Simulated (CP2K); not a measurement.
# AM1 run of GeNH4Cl (SMILES [NH2][GeH2][Cl])

What is the energy change on altering one bond length of GeNH4Cl at AM1? 

The calculation is run with CP2K 2026.2.

4 further runs of the same task are left out: 4 that didn't finish. Runs told in other sessions of the task aren't counted.

## (1) The molecule

The species is GeNH4Cl (7 atoms), meant as a singlet with charge 0. As SMILES, `[NH2][GeH2][Cl]`. The coordinates come from a PBE0-D4/def2-TZVP relaxation. This is one conformer, not always the lowest.

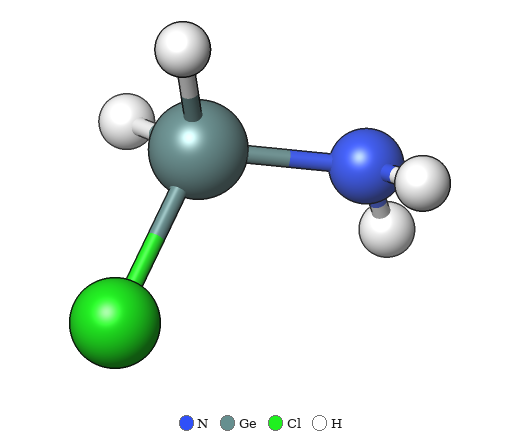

Viewed from a chosen angle; nitrogen blue, germanium teal, chlorine green, hydrogen white.

## (2) The energy at AM1

Contents of job.inp:

```
&force_eval
  method Quickstep
  &dft
    charge 0
    multiplicity 1
    &qs
      method AM1
      eps_default 1.0E-10
      &se
        &coulomb
          cutoff [angstrom] 50
          rc_range [angstrom] 0
        &end coulomb
        &exchange
          cutoff [angstrom] 50
          rc_range [angstrom] 0
        &end exchange
      &end se
    &end qs
    &poisson
      periodic NONE
      poisson_solver ANALYTIC
    &end poisson
    &scf
      scf_guess ATOMIC
      eps_scf 1.0E-06
      max_scf 40
      &ot ON
        minimizer DIIS
        preconditioner FULL_SINGLE_INVERSE
      &end ot
      &outer_scf
        eps_scf 1.0E-06
        max_scf 5
      &end outer_scf
    &end scf
    &print
      &moments
        periodic F
        reference COM
        max_moment 1
      &end moments
      &mo_cubes
        nlumo 1
        nhomo -1
        write_cube F
      &end mo_cubes
      &hirshfeld OFF
      &end hirshfeld
    &end print
  &end dft
  &subsys
    &cell
      abc [angstrom] 19.6 18.9 19.2
      periodic NONE
    &end cell
    &coord
      UNIT bohr
      N     -1.4983638     0.9741538    -1.3657051
      Ge     1.0958522     0.0062361     0.6674513
      Cl     0.7454970    -3.8826313     1.9549217
      H     -3.2142352     0.9955077    -0.5283674
      H     -1.6230858     0.0277790    -3.0192154
      H      1.0569238     1.6344241     3.0560651
      H      3.5530631     0.1158402    -0.8515106
    &end coord
    &topology
      &center_coordinates
      &end center_coordinates
    &end topology
  &end subsys
&end force_eval

&global
  project job
  run_type ENERGY
  print_level MEDIUM
&end global
```

On the command line:

```
$ OMP_NUM_THREADS=1 cp2k.psmp job.inp > job.out
```

Log:

```text
CP2K| version string:                                       CP2K version 2026.2
 CP2K| Input file name                                                   job.inp

 GLOBAL| Basis set file name                                           BASIS_SET
 GLOBAL| Potential file name                                           POTENTIAL
 GLOBAL| Coordinate file name                                      __STD_INPUT__
 GLOBAL| Method name                                                        CP2K
 GLOBAL| Project name                                                        job
 GLOBAL| Run type                                                         ENERGY
 GLOBAL| FFT library                                                       FFTW3
 GLOBAL| Diagonalization library                                       ScaLAPACK
 GLOBAL| Global print level                                               MEDIUM
 GLOBAL| Total number of message passing processes                             1
 GLOBAL| Number of threads for this process                                    1
 GLOBAL| CPU model name                                                  UNKNOWN

 CELL| Volume [angstrom^3]:                                          7112.448000
 CELL| Vector a [angstrom]:      19.600     0.000     0.000   |a| =    19.600000
 CELL| Vector b [angstrom]:       0.000    18.900     0.000   |b| =    18.900000
 CELL| Vector c [angstrom]:       0.000     0.000    19.200   |c| =    19.200000
 CELL| Angle (b,c), alpha [degree]:                                    90.000000
 CELL| Angle (a,c), beta  [degree]:                                    90.000000
 CELL| Angle (a,b), gamma [degree]:                                    90.000000
 CELL| Numerically orthorhombic:                                             YES
 CELL| Periodicity                                                          NONE

 GENERATE|  Preliminary Number of Bonds generated:                             0
 GENERATE|  Achieved consistency in connectivity generation.

                                   2008 - 2015

 SEMIEMPIRICAL|                             Coulomb Integral cutoff/taper values
 SEMIEMPIRICAL| Cutoff [a.u.]                                             94.486
 SEMIEMPIRICAL| Taper  [a.u.]                                             94.486
 SEMIEMPIRICAL| Range  [a.u.]                                              0.000

 SEMIEMPIRICAL|                            Exchange Integral cutoff/taper values
 SEMIEMPIRICAL| Cutoff [a.u.]                                             94.486
 SEMIEMPIRICAL| Taper  [a.u.]                                             94.486
 SEMIEMPIRICAL| Range  [a.u.]                                              0.000

 ATOMIC KIND INFORMATION

  1. Atomic kind: N                                     Number of atoms:       1

     Orbital Basis Set                                           Nitrogen_STO-6G

       Number of orbital shell sets:                                           2
       Number of orbital shells:                                               2
       Number of primitive Cartesian functions:                               12
       Number of Cartesian basis functions:                                    4
       Number of spherical basis functions:                                    4
       Norm type:                                                              2

     AE Potential information for                                       Nitrogen
       Gaussian exponent of the core charge distribution:               3.555556
       Electronic configuration (s p d ...):                       2   3   0   0

  2. Atomic kind: Ge                                    Number of atoms:       1

     Orbital Basis Set                                          Germanium_STO-6G

       Number of orbital shell sets:                                           2
       Number of orbital shells:                                               2
       Number of primitive Cartesian functions:                               12
       Number of Cartesian basis functions:                                    4
       Number of spherical basis functions:                                    4
       Norm type:                                                              2

     AE Potential information for                                      Germanium
       Gaussian exponent of the core charge distribution:               1.343725
       Electronic configuration (s p d ...):                       2   2   0   0

  3. Atomic kind: Cl                                    Number of atoms:       1

     Orbital Basis Set                                           Chlorine_STO-6G

       Number of orbital shell sets:                                           2
       Number of orbital shells:                                               2
       Number of primitive Cartesian functions:                               12
       Number of Cartesian basis functions:                                    4
       Number of spherical basis functions:                                    4
       Norm type:                                                              2

     AE Potential information for                                       Chlorine
       Gaussian exponent of the core charge distribution:               2.040608
       Electronic configuration (s p d ...):                       2   5   0   0

  4. Atomic kind: H                                     Number of atoms:       4

     Orbital Basis Set                                           Hydrogen_STO-6G

       Number of orbital shell sets:                                           1
       Number of orbital shells:                                               1
       Number of primitive Cartesian functions:                                6
       Number of Cartesian basis functions:                                    1
       Number of spherical basis functions:                                    1
       Norm type:                                                              2

     AE Potential information for                                       Hydrogen
       Gaussian exponent of the core charge distribution:              12.500000
       Electronic configuration (s p d ...):                       1   0   0   0

 MOLECULE KIND INFORMATION

 All atoms are their own molecule, skipping detailed information

 TOTAL NUMBERS AND MAXIMUM NUMBERS

  Total number of            - Atomic kinds:                                   4
                             - Atoms:                                          7
                             - Shell sets:                                    10
                             - Shells:                                        10
                             - Primitive Cartesian functions:                 60
                             - Cartesian basis functions:                     16
                             - Spherical basis functions:                     16

  Maximum angular momentum of the orbital basis functions:                     1

 MODULE QUICKSTEP: ATOMIC COORDINATES IN ANGSTROM

   Atom Kind Element         X             Y             Z       Z(eff)     Mass
      1    1 N     7      8.917450     10.560350      8.867550   5.0000  14.0067
      2    2 Ge   32     10.290250     10.048150      9.943450   4.0000  72.6400
      3    3 Cl   17     10.104850      7.990250     10.624750   7.0000  35.4530
      4    4 H     1      8.009450     10.571650      9.310650   1.0000   1.0079
      5    4 H     1      8.851450     10.059550      7.992550   1.0000   1.0079
      6    4 H     1     10.269650     10.909750     11.207450   1.0000   1.0079
      7    4 H     1     11.590550     10.106150      9.139650   1.0000   1.0079

 SCF PARAMETERS         Density guess:                                    ATOMIC
                        --------------------------------------------------------
                        max_scf:                                              40
                        max_scf_history:                                       0
                        max_diis:                                              4
                        --------------------------------------------------------
                        eps_scf:                                        1.00E-06
                        eps_scf_history:                                0.00E+00
                        eps_diis:                                       0.00E+00
                        eps_eigval:                                     1.00E-05
                        --------------------------------------------------------
                        level_shift [a.u.]:                             0.000000
                        --------------------------------------------------------
                        Outer loop SCF in use
                        No variables optimised in outer loop
                        eps_scf                                         1.00E-06
                        max_scf                                                5
                        No outer loop optimization
                        step_size                                       5.00E-01

 PW_GRID| Information for grid number                                          1
 PW_GRID| Cutoff [a.u.]                                                      1.0
 PW_GRID| spherical cutoff:                                                   NO
 PW_GRID|   Bounds   1             -9       8                Points:          18
 PW_GRID|   Bounds   2             -9       8                Points:          18
 PW_GRID|   Bounds   3             -9       8                Points:          18
 PW_GRID| Volume element (a.u.^3)   8.230         Volume (a.u.^3)     47997.1788
 PW_GRID| Grid span                                                    FULLSPACE

 POISSON| Solver                                                        ANALYTIC
 POISSON| Periodicity                                                       NONE

 Extrapolation method: initial_guess

 Number of electrons:                                                         20
 Number of occupied orbitals:                                                 10
 Number of molecular orbitals:                                                10

 Number of orbital functions:                                                 16
 Number of independent orbital functions:                                     16

 SCF WAVEFUNCTION OPTIMIZATION

  ----------------------------------- OT ---------------------------------------
  Minimizer      : DIIS                : direct inversion
                                         in the iterative subspace
                                         using   7 DIIS vectors
                                         safer DIIS on
  Preconditioner : FULL_SINGLE_INVERSE : inversion of
                                         H + eS - 2*(Sc)(c^T*H*c+const)(Sc)^T
  Precond_solver : DEFAULT
  stepsize       :    0.08000000                  energy_gap     :    0.08000000
  eps_taylor     :   0.10000E-15                  max_taylor     :             4
  ----------------------------------- OT ---------------------------------------

  Step     Update method      Time    Convergence         Total energy    Change
  ------------------------------------------------------------------------------
     1 OT DIIS     0.80E-01    0.0     0.37549600       -23.9470432012 -2.39E+01
     2 OT DIIS     0.80E-01    0.0     0.16111720       -25.0687136602 -1.12E+00
     3 OT DIIS     0.80E-01    0.0     0.13465109       -25.2999858956 -2.31E-01
     4 OT DIIS     0.80E-01    0.0     0.11384942       -25.5099407097 -2.10E-01
     5 OT DIIS     0.80E-01    0.0     0.07721532       -25.8219748212 -3.12E-01
     6 OT DIIS     0.80E-01    0.0     0.07312223       -25.9128434822 -9.09E-02
[... 32 lines of this table left out ...]
    39 OT DIIS     0.80E-01    0.0     0.00004283       -26.4373013544 -1.64E-07
    40 OT DIIS     0.80E-01    0.0     0.00003746       -26.4373014480 -9.35E-08

  Leaving inner SCF loop after reaching    40 steps.

  Core-core repulsion energy [eV]:                            852.34674098210075
  Core Hamiltonian energy [eV]:                             -1170.42701933408830
  Two-electron integral energy [eV]:                         -802.63055896004437
  Electronic energy [eV]:                                   -1571.74229881411043

  Total energy [eV]:                                         -719.39555783200956

  Atomic reference energy [eV]:                               717.97614421533035
  Heat of formation [kcal/mol]:                               -32.73245819406736

  outer SCF iter =    1 RMS gradient =   0.37E-04 energy =        -26.4373014480

  ----------------------------------- OT ---------------------------------------
  Minimizer      : DIIS                : direct inversion
                                         in the iterative subspace
                                         using   7 DIIS vectors
                                         safer DIIS on
  Preconditioner : FULL_SINGLE_INVERSE : inversion of
                                         H + eS - 2*(Sc)(c^T*H*c+const)(Sc)^T
  Precond_solver : DEFAULT
  stepsize       :    0.08000000                  energy_gap     :    0.08000000
  eps_taylor     :   0.10000E-15                  max_taylor     :             4
  ----------------------------------- OT ---------------------------------------

  Step     Update method      Time    Convergence         Total energy    Change
  ------------------------------------------------------------------------------
     1 OT DIIS     0.80E-01    0.0     0.00006430       -26.4373015393 -9.14E-08
     2 OT DIIS     0.80E-01    0.0     0.00005361       -26.4373015878 -4.85E-08
     3 OT DIIS     0.80E-01    0.0     0.00001750       -26.4373016990 -1.11E-07
     4 OT DIIS     0.80E-01    0.0     0.00001118       -26.4373017084 -9.41E-09
     5 OT DIIS     0.80E-01    0.0     0.00000416       -26.4373017150 -6.59E-09
     6 OT DIIS     0.80E-01    0.0     0.00000266       -26.4373017157 -6.43E-10
     7 OT DIIS     0.80E-01    0.0     0.00000109       -26.4373017161 -3.86E-10
     8 OT DIIS     0.80E-01    0.0     0.00000059       -26.4373017161 -5.56E-11

  *** SCF run converged in     8 steps ***

  Core-core repulsion energy [eV]:                            852.34674098210075
  Core Hamiltonian energy [eV]:                             -1170.40569360602535
  Two-electron integral energy [eV]:                         -802.67322500979174
  Electronic energy [eV]:                                   -1571.74230611092116

  Total energy [eV]:                                         -719.39556512882041

  Atomic reference energy [eV]:                               717.97614421533035
  Heat of formation [kcal/mol]:                               -32.73262646253493

  outer SCF iter =    2 RMS gradient =   0.59E-06 energy =        -26.4373017161
  outer SCF loop converged in   2 iterations or   48 steps

 POPULATION ANALYSIS

  # Atom   Element   Kind        Atomic population                    Net charge
       1      N         1                 5.604509                     -0.604509
       2      Ge        2                 3.070979                      0.929021
       3      Cl        3                 7.403439                     -0.403439
       4      H         4                 0.837755                      0.162245
       5      H         4                 0.837766                      0.162234
       6      H         4                 1.122768                     -0.122768
       7      H         4                 1.122784                     -0.122784
 # Total charge                          20.000000                      0.000000

 SE_DIPOLE| Dipole type                                             non-periodic
 SE_DIPOLE| Moment [a.u.]           0.12179057      -0.56382114       0.29696091
 SE_DIPOLE| Moment [Debye]          0.30956073      -1.43309025       0.75479927
 SE_DIPOLE| Derivative [a.u.]       0.00000000       0.00000000       0.00000000

 *** WARNING in qs_scf_post_se.F:140 :: Printing of MO cube files not ***
 *** implemented for Semi-Empirical method.                           ***

 ENERGY| Total FORCE_EVAL ( QS ) energy [hartree]            -26.437301716115758

 MEMORY| Estimated peak process memory [MiB]                                 139

 -------------------------------------------------------------------------------
 ----                             MULTIGRID INFO                            ----
 -------------------------------------------------------------------------------
 total grid count     :          1806              cutoff [a.u.]            1.00

 -------------------------------------------------------------------------------
 -                                                                             -
 -                                T I M I N G                                  -
 -                                                                             -
 -------------------------------------------------------------------------------
 SUBROUTINE                       CALLS  ASD         SELF TIME        TOTAL TIME
                                MAXIMUM       AVERAGE  MAXIMUM  AVERAGE  MAXIMUM
 CP2K                                 1  1.0    0.003    0.003    0.349    0.349
 qs_energies                          1  2.0    0.000    0.000    0.341    0.341
 scf_env_do_scf                       1  3.0    0.000    0.000    0.339    0.339
 scf_env_do_scf_inner_loop           48  4.0    0.003    0.003    0.329    0.329
 qs_scf_new_mos                      48  5.0    0.000    0.000    0.297    0.297
 qs_scf_loop_do_ot                   48  6.0    0.000    0.000    0.297    0.297
 ot_scf_mini                         48  7.0    0.000    0.000    0.282    0.282
 dbcsr_multiply_generic             951 10.2    0.016    0.016    0.257    0.257
 ot_mini                             48  8.0    0.000    0.000    0.193    0.193
 qs_ot_get_derivative                48  9.0    0.000    0.000    0.159    0.159
 qs_ot_get_derivative_diag           39 10.0    0.000    0.000    0.109    0.109
 make_m2s                          1902 11.2    0.007    0.007    0.104    0.104
 multiply_cannon                    951 11.2    0.046    0.046    0.075    0.075
 qs_ot_get_p                         50  7.9    0.000    0.000    0.063    0.063
 make_images                       1902 12.2    0.020    0.020    0.056    0.056
 -------------------------------------------------------------------------------

 -------------------------------------------------------------------------------
```

It took 0.58 s on 1 thread of Arm Neoverse V1, shared host.

(Continued in part 2 of 2.)
